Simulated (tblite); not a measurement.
**C5H9BN2: geometry relaxation (part 1 of 4)**

- system: C5H9BN2
- method: GFN2-xTB geometry optimisation, gas phase (tblite 0.8.0)

It belongs to a series of runs on one base structure; here: H on N replaced by allyl.

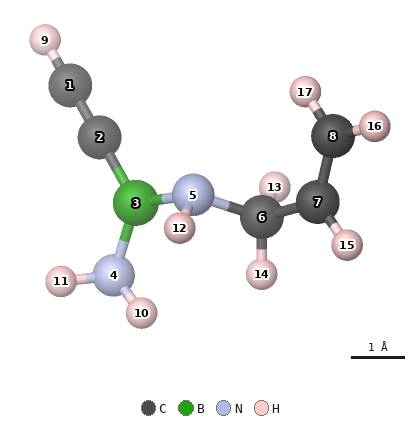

*The input geometry (ball-and-stick view, seen at a tilt; atoms are numbered from 1 in the order of the input).*

## Input
```
{"job": {"kind": "relax", "xc": "GFN2-xTB", "basis": "xTB"}, "charge": 0, "multiplicity": 1}
C      3.032400     0.378900     1.914300
C      2.324200     0.115700     0.958600
B      1.452900    -0.236900    -0.233500
N      1.951900    -1.204000    -1.300100
N      0.080400     0.449500    -0.379600
C     -1.010200    -0.526400    -0.266700
C     -2.330500     0.182600    -0.276000
C     -2.674100     1.025000     0.709700
H      3.638800     0.616200     2.747800
H      1.249700    -1.254200    -2.062200
H      2.819800    -0.801000    -1.698800
H      0.044100     0.872200    -1.341400
H     -0.920600    -1.095500     0.698400
H     -0.977400    -1.246600    -1.115500
H     -3.031300    -0.002400    -1.081200
H     -3.650300     1.512600     0.692200
H     -2.006700     1.226400     1.536800
```

The first line tells a small driver script what to run in tblite; the rest is the geometry in Å.

Run on 1 CPU thread, shared host.

Run as:
```bash
OMP_NUM_THREADS=1 python <driver script> task.json out
```

## Log
```
step      E/eV     max force
  0    -605.53333    2.787
  1    -605.71936    3.111
  2    -605.85231    3.120
  3    -605.96070    1.462
  4    -606.02031    0.800
  5    -606.07354    0.690
  6    -606.13940    0.853
  7    -606.17950    0.638
  8    -606.22893    0.351
  9    -606.24444    0.367
 10    -606.26177    0.400
 11    -606.27951    0.504
 12    -606.28121    0.965
 13    -606.30406    0.313
 14    -606.31385    0.335
 15    -606.33316    0.316
 16    -606.34151    0.213
 17    -606.35105    0.237
 18    -606.35484    0.259
 19    -606.35940    0.177
 20    -606.36315    0.155
 21    -606.36590    0.143
 22    -606.36849    0.162
 23    -606.37209    0.144
 24    -606.37597    0.144
 25    -606.37942    0.165
 26    -606.38264    0.184
 27    -606.38643    0.190
 28    -606.39139    0.184
 29    -606.39790    0.222
 30    -606.40625    0.264
 31    -606.41613    0.274
 32    -606.42677    0.315
 33    -606.43681    0.361
 34    -606.45075    0.388
 35    -606.47154    0.353
 36    -606.48956    0.449
 37    -606.51978    0.570
 38    -606.52993    1.132
 39    -606.59743    0.549
 40    -606.64108    0.630
 41    -606.70725    0.641
 42    -606.74162    0.590
 43    -606.77492    0.513
 44    -606.80074    0.714
 45    -606.83602    0.685
 46    -606.86694    0.362
 47    -606.89932    0.314
 48    -606.91249    0.432
 49    -606.92798    0.425
 50    -606.93945    0.333
 51    -606.95347    0.343
 52    -606.96638    0.360
 53    -606.97836    0.527
 54    -606.98870    0.241
 55    -607.00190    0.327
 56    -607.01550    0.335
 57    -607.02706    0.304
 58    -607.03559    0.255
 59    -607.04361    0.235
 60    -607.05111    0.220
 61    -607.05936    0.195
 62    -607.06567    0.277
 63    -607.07015    0.158
 64    -607.07410    0.180
 65    -607.07796    0.197
 66    -607.08248    0.215
 67    -607.08553    0.208
 68    -607.08717    0.093
 69    -607.08826    0.071
 70    -607.08930    0.085
 71    -607.09035    0.100
 72    -607.09121    0.099
 73    -607.09210    0.077
 74    -607.09329    0.092
 75    -607.09494    0.107
 76    -607.09674    0.098
 77    -607.09809    0.075
 78    -607.09889    0.052
 79    -607.09950    0.067
 80    -607.10007    0.053
 81    -607.10058    0.043
 82    -607.10096    0.037
 83    -607.10119    0.028
 84    -607.10137    0.030
 85    -607.10153    0.030
 86    -607.10165    0.022
 87    -607.10175    0.023
 88    -607.10186    0.026
 89    -607.10200    0.031
 90    -607.10214    0.029
 91    -607.10226    0.029
 92    -607.10238    0.032
 93    -607.10252    0.029
 94    -607.10267    0.025
 95    -607.10279    0.023
 96    -607.10289    0.029
 97    -607.10300    0.038
 98    -607.10316    0.045
 99    -607.10338    0.039
100    -607.10359    0.036
101    -607.10376    0.035
102    -607.10393    0.045
103    -607.10417    0.055
104    -607.10449    0.056
105    -607.10479    0.047
106    -607.10501    0.029
107    -607.10516    0.039
108    -607.10532    0.036
109    -607.10550    0.028
110    -607.10559    0.019
111    -607.10564    0.021
112    -607.10569    0.020
113    -607.10576    0.020
114    -607.10582    0.015
115    -607.10585    0.014
116    -607.10586    0.011
117    -607.10589    0.015
118    -607.10594    0.018
119    -607.10600    0.019
120    -607.10608    0.019
121    -607.10614    0.020
122    -607.10619    0.021
123    -607.10626    0.025
124    -607.10637    0.030
125    -607.10651    0.031
126    -607.10669    0.036
127    -607.10687    0.033
128    -607.10704    0.031
129    -607.10724    0.037
130    -607.10751    0.047
131    -607.10794    0.058
132    -607.10860    0.072
133    -607.10935    0.087
134    -607.11000    0.085
135    -607.11045    0.051
136    -607.11075    0.043
137    -607.11094    0.046
138    -607.11108    0.037
139    -607.11120    0.022
140    -607.11125    0.016
141    -607.11128    0.014
142    -607.11130    0.013
143    -607.11132    0.010
144    -607.11134    0.009
```

## Trajectory as extended XYZ (Å, eV, eV/Å), 47 of the 145 frames kept, from step=0 to step=144
```
17
Properties=species:S:1:pos:R:3:forces:R:3 step=0 energy=-605.53333
C     3.0324    0.3789    1.9143   -0.7400  -0.2670  -0.9840
C     2.3242    0.1157    0.9586    0.7310   0.1100   0.8850
B     1.4529   -0.2369   -0.2335   -0.3200  -0.3540  -1.1650
N     1.9519   -1.2040   -1.3001   -0.7010   2.6840   0.2670
N     0.0804    0.4495   -0.3796    1.3340  -0.8800  -0.7330
C    -1.0102   -0.5264   -0.2667   -0.1130  -0.2550  -0.0370
C    -2.3305    0.1826   -0.2760   -0.5240   0.8310   1.1970
C    -2.6741    1.0250    0.7097   -0.1640  -0.5820  -0.8770
H     3.6388    0.6162    2.7478   -0.1380  -0.0370  -0.1820
H     1.2497   -1.2542   -2.0622    0.7390  -0.2060   0.5610
H     2.8198   -0.8010   -1.6988   -0.5940  -0.9540   0.4430
H     0.0441    0.8722   -1.3414   -0.1180  -0.4030   1.1170
H    -0.9206   -1.0955    0.6984    0.1780   0.4800  -0.7780
H    -0.9774   -1.2466   -1.1155   -0.0750  -0.0370   0.3990
H    -3.0313   -0.0024   -1.0812    0.1890  -0.0400  -0.0260
H    -3.6503    1.5126    0.6922    0.4880  -0.0780   0.1130
H    -2.0067    1.2264    1.5368   -0.1710  -0.0120  -0.2000
17
Properties=species:S:1:pos:R:3:forces:R:3 step=3 energy=-605.96070
C     3.0214    0.3751    1.9002    0.1040   0.0330   0.1430
C     2.3271    0.1060    0.9548   -0.2260  -0.2080  -0.4470
B     1.4474   -0.2387   -0.2678    0.2290   0.6730   0.8400
N     1.9154   -1.0677   -1.2909    0.1710   0.3890  -0.4490
N     0.1300    0.3893   -0.4002   -0.7690  -0.2290   0.2980
C    -1.0149   -0.5231   -0.2715    0.1140   0.0700  -0.1600
C    -2.3386    0.1840   -0.2633   -0.0860   0.7660   0.8930
C    -2.6871    1.0288    0.7120    0.4590  -0.9570  -1.0060
H     3.6287    0.6135    2.7346   -0.1640  -0.0480  -0.2030
H     1.2807   -1.2670   -2.0404   -0.2740  -0.1450  -0.2790
H     2.8071   -0.8543   -1.6771    0.8020  -0.5470   0.0870
H     0.0379    0.8575   -1.2963    0.0450   0.0520   0.0020
H    -0.9087   -1.0734    0.6636    0.1370  -0.0170   0.1190
H    -0.9856   -1.2517   -1.0964   -0.2150  -0.2050   0.0020
H    -3.0171   -0.0031   -1.0776   -0.0360  -0.0650  -0.1670
H    -3.6309    1.5123    0.6982   -0.4540   0.3350   0.0740
H    -2.0200    1.2246    1.5208    0.1640   0.1020   0.2530
17
Properties=species:S:1:pos:R:3:forces:R:3 step=6 energy=-606.13940
C     3.0131    0.3713    1.8894   -0.0910  -0.0480  -0.1340
C     2.3290    0.0917    0.9412    0.1590   0.1730   0.2740
B     1.4516   -0.1887   -0.2448   -0.2060  -0.1900  -0.6960
N     1.9142   -0.9445   -1.3295    0.5240   0.0630  -0.6700
N     0.0995    0.3572   -0.3855    0.0750   0.4900   0.1860
C    -1.0217   -0.5309   -0.2781   -0.2210  -0.2890   0.1560
C    -2.3354    0.1932   -0.2558   -0.0760  -0.2490  -0.3200
C    -2.6887    1.0179    0.7013   -0.1300   0.4330   0.4460
H     3.6102    0.6080    2.7117    0.1990   0.0540   0.2750
H     1.2777   -1.2808   -2.0493    0.2860   0.3310   0.2210
H     2.8770   -0.9461   -1.6520   -0.2670  -0.4230   0.3560
H     0.0399    0.8518   -1.2660   -0.0450   0.1370  -0.1370
H    -0.8902   -1.0653    0.6579   -0.0610  -0.2330   0.3010
H    -1.0172   -1.2776   -1.0883   -0.1820  -0.1650  -0.0950
H    -3.0047   -0.0068   -1.0815   -0.0280   0.0100  -0.0580
H    -3.6410    1.5320    0.7075    0.1520  -0.0630  -0.0280
H    -2.0203    1.2295    1.5244   -0.0900  -0.0310  -0.0760
17
Properties=species:S:1:pos:R:3:forces:R:3 step=9 energy=-606.24444
C     3.0108    0.3686    1.8854    0.0130  -0.0050  -0.0030
C     2.3286    0.0932    0.9336   -0.0390   0.1240  -0.0630
B     1.4508   -0.1700   -0.2841    0.1580   0.0400   0.0660
N     1.9489   -0.8447   -1.3995    0.0390  -0.1040   0.0290
N     0.0823    0.3670   -0.3684    0.0790  -0.1570  -0.1950
C    -1.0387   -0.5552   -0.2671    0.0960   0.1140   0.0950
C    -2.3460    0.1906   -0.2542   -0.0550  -0.0950   0.1460
C    -2.6939    1.0275    0.7071    0.0660  -0.0860  -0.1210
H     3.6114    0.6070    2.7158   -0.0040  -0.0370   0.0140
H     1.3009   -1.2598   -2.0480    0.1370   0.1980  -0.2770
H     2.9117   -1.0518   -1.6030   -0.0200  -0.1710   0.1570
H     0.0318    0.8610   -1.2528   -0.2340   0.1210  -0.0520
H    -0.8859   -1.0814    0.6784   -0.1670  -0.1240   0.0490
H    -1.0551   -1.3078   -1.0856    0.0110   0.1000   0.1580
H    -3.0013   -0.0075   -1.0915   -0.0790   0.0570   0.0060
H    -3.6379    1.5441    0.7113   -0.0040   0.0480  -0.0540
H    -2.0254    1.2312    1.5253    0.0040  -0.0230   0.0420
17
Properties=species:S:1:pos:R:3:forces:R:3 step=13 energy=-606.30406
C     3.0123    0.3667    1.8820    0.0200   0.0300   0.0130
C     2.3270    0.1228    0.9230    0.0200  -0.0180  -0.0770
B     1.4726   -0.1545   -0.3121   -0.1380   0.0880  -0.0080
N     1.9870   -0.8126   -1.4316   -0.1700  -0.1530   0.2130
N     0.0891    0.3518   -0.3962   -0.0980   0.0090   0.0120
C    -1.0375   -0.5594   -0.2408   -0.0770  -0.0980  -0.0590
C    -2.3588    0.1682   -0.2376    0.1240   0.1650  -0.0660
C    -2.6919    1.0293    0.7038   -0.0850   0.0220   0.1000
H     3.6104    0.5974    2.7206   -0.0840  -0.0560  -0.0820
H     1.3484   -1.1972   -2.1089    0.1390   0.1810  -0.2020
H     2.9229   -1.1536   -1.5356    0.1900  -0.0640   0.0320
H    -0.0241    0.8882   -1.2540   -0.0900  -0.1250   0.0980
H    -0.9167   -1.1127    0.7010    0.0760   0.1830  -0.0640
H    -1.0743   -1.3088   -1.0523    0.0640  -0.1170  -0.0210
H    -3.0122    0.0024   -1.0899    0.0800  -0.0500   0.1420
H    -3.6308    1.5586    0.7003    0.0310   0.0170  -0.0400
H    -2.0304    1.2255    1.5309   -0.0050  -0.0150   0.0080
17
Properties=species:S:1:pos:R:3:forces:R:3 step=16 energy=-606.34151
C     3.0118    0.3693    1.8763   -0.1210  -0.0200  -0.1730
C     2.3297    0.1383    0.9115   -0.0410  -0.0430  -0.0420
B     1.4661   -0.1449   -0.3179   -0.0270  -0.1520  -0.1270
N     1.9829   -0.8657   -1.3997   -0.0470   0.0670  -0.0010
N     0.0819    0.3473   -0.4091   -0.0520   0.0690   0.1800
C    -1.0403   -0.5646   -0.2390    0.0180   0.0460  -0.0500
C    -2.3473    0.1802   -0.2350   -0.0420  -0.0200   0.0060
C    -2.6951    1.0281    0.7122    0.0840   0.0400   0.0380
H     3.6023    0.5856    2.7169    0.0500   0.0020   0.0780
H     1.3893   -1.1389   -2.1708    0.1760   0.1100   0.0500
H     2.9345   -1.1758   -1.5085   -0.0340  -0.0170   0.0900
H    -0.0659    0.8862   -1.2535    0.0150  -0.0050  -0.0720
H    -0.9243   -1.1019    0.7049    0.1330   0.0650   0.1050
H    -1.0635   -1.3184   -1.0409   -0.0590  -0.1820  -0.0890
H    -3.0108    0.0009   -1.0690   -0.0050  -0.0310  -0.0820
H    -3.6264    1.5659    0.6869   -0.0210   0.0310   0.0250
H    -2.0319    1.2203    1.5374   -0.0270   0.0390   0.0650
17
Properties=species:S:1:pos:R:3:forces:R:3 step=19 energy=-606.35940
C     3.0032    0.3700    1.8600    0.0150   0.0050   0.0400
C     2.3234    0.1435    0.8925   -0.0590  -0.0790   0.0180
B     1.4593   -0.1441   -0.3374   -0.0570  -0.0010   0.1380
N     1.9994   -0.8609   -1.4030    0.0550  -0.0050  -0.0790
N     0.0698    0.3497   -0.4065    0.0140  -0.0150  -0.1250
C    -1.0439   -0.5737   -0.2358    0.0030  -0.0340   0.0440
C    -2.3488    0.1802   -0.2289   -0.0190  -0.0710   0.0270
C    -2.6918    1.0335    0.7178    0.0120  -0.0130  -0.0640
H     3.5940    0.5739    2.7123   -0.0930  -0.0270  -0.1480
H     1.4474   -1.0789   -2.2166    0.0560  -0.0140  -0.0450
H     2.9378   -1.2277   -1.4574   -0.1080   0.1030   0.0700
H    -0.0978    0.8868   -1.2511    0.0770  -0.0030  -0.0090
H    -0.9148   -1.0913    0.7214    0.0700   0.0450  -0.0160
H    -1.0756   -1.3484   -1.0319   -0.0010   0.0700   0.1150
H    -3.0097   -0.0016   -1.0668    0.0080   0.0230  -0.0210
H    -3.6215    1.5786    0.6825    0.0470  -0.0100   0.0380
H    -2.0374    1.2224    1.5515   -0.0180   0.0260   0.0160
17
Properties=species:S:1:pos:R:3:forces:R:3 step=22 energy=-606.36849
C     2.9940    0.3686    1.8488   -0.0310  -0.0400  -0.0030
C     2.3112    0.1312    0.8880   -0.0870  -0.0890   0.0560
B     1.4483   -0.1505   -0.3352   -0.0380  -0.0070  -0.0950
N     2.0046   -0.8473   -1.4072   -0.1150   0.0130  -0.0410
N     0.0662    0.3461   -0.4153   -0.0390   0.0100  -0.0460
C    -1.0443   -0.5769   -0.2309   -0.0180   0.0350   0.0470
C    -2.3523    0.1702   -0.2235    0.0270   0.0440  -0.0010
C    -2.6865    1.0355    0.7154   -0.0320  -0.0170   0.0480
H     3.5820    0.5670    2.6958    0.0610   0.0400   0.0570
H     1.4815   -1.0566   -2.2413   -0.0040   0.0000  -0.0290
H     2.9289   -1.2364   -1.4253    0.1550   0.0350   0.0340
H    -0.0986    0.8864   -1.2549    0.0360   0.0200  -0.1080
H    -0.8957   -1.0779    0.7286    0.0180  -0.0250   0.0670
H    -1.0818   -1.3575   -1.0156    0.0250   0.0000   0.0400
H    -3.0071   -0.0006   -1.0706    0.0250   0.0070   0.0480
H    -3.6138    1.5834    0.6868    0.0000   0.0010  -0.0200
H    -2.0435    1.2274    1.5591    0.0160  -0.0270  -0.0540
17
Properties=species:S:1:pos:R:3:forces:R:3 step=25 energy=-606.37942
C     2.9793    0.3594    1.8399   -0.0550  -0.0740  -0.0010
C     2.2790    0.0962    0.8978   -0.0560  -0.0550   0.0450
B     1.4258   -0.1629   -0.3406    0.0740   0.0100  -0.0440
N     1.9961   -0.8507   -1.4108    0.1040   0.0140  -0.0160
N     0.0571    0.3498   -0.4376    0.0540   0.0730   0.0310
C    -1.0451   -0.5741   -0.2175    0.0690   0.0530  -0.0250
C    -2.3507    0.1676   -0.2168   -0.0160   0.0320   0.0350
C    -2.6860    1.0334    0.7191   -0.0310   0.0320   0.0630
H     3.5761    0.5666    2.6806    0.0240   0.0290   0.0090
H     1.5137   -1.0372   -2.2758    0.0380   0.0040   0.0530
H     2.9346   -1.2137   -1.3911    0.0050   0.0220  -0.0650
H    -0.0880    0.8857   -1.2844   -0.1080  -0.0890  -0.0880
H    -0.8687   -1.0619    0.7467   -0.0460   0.0550   0.0210
H    -1.0788   -1.3632   -0.9889   -0.0180  -0.0940  -0.0130
H    -3.0001    0.0016   -1.0661   -0.0140  -0.0230  -0.0060
H    -3.6064    1.5870    0.6885   -0.0990   0.0420  -0.0370
H    -2.0449    1.2286    1.5598    0.0760  -0.0310   0.0380
17
Properties=species:S:1:pos:R:3:forces:R:3 step=28 energy=-606.39139
C     2.9575    0.3375    1.8356    0.0110  -0.0380   0.0900
C     2.2374    0.0521    0.9141    0.0420   0.0100   0.0070
B     1.4148   -0.1699   -0.3544    0.0180   0.0490   0.1050
N     2.0056   -0.8467   -1.4192    0.1700   0.0590   0.0370
N     0.0548    0.3644   -0.4589    0.0120  -0.0840  -0.1290
C    -1.0384   -0.5656   -0.2065   -0.0560  -0.0250   0.0050
C    -2.3507    0.1720   -0.2046    0.0080  -0.0060  -0.0070
C    -2.6920    1.0366    0.7325    0.0160   0.0070  -0.0700
H     3.5716    0.5697    2.6639   -0.1140  -0.0470  -0.1240
H     1.5548   -1.0135   -2.3041    0.0510   0.0030   0.0330
H     2.9489   -1.1957   -1.3669   -0.0420  -0.0070  -0.1280
H    -0.0986    0.8676   -1.3276   -0.0860  -0.1520   0.0100
H    -0.8507   -1.0355    0.7682   -0.0380   0.1260  -0.0650
H    -1.0794   -1.3825   -0.9601    0.0130   0.1220   0.1120
H    -2.9944    0.0002   -1.0595    0.0030   0.0060   0.0490
H    -3.6128    1.5972    0.6846    0.0610  -0.0430   0.0600
H    -2.0353    1.2243    1.5659   -0.0690   0.0190   0.0150
```

The GFN2-xTB geometry optimisation behind this (17 atoms in its input) took 1.5 s on one thread of Arm Neoverse N1, with a peak memory of 0.18 GiB. The machine was shared, so the time is rough.
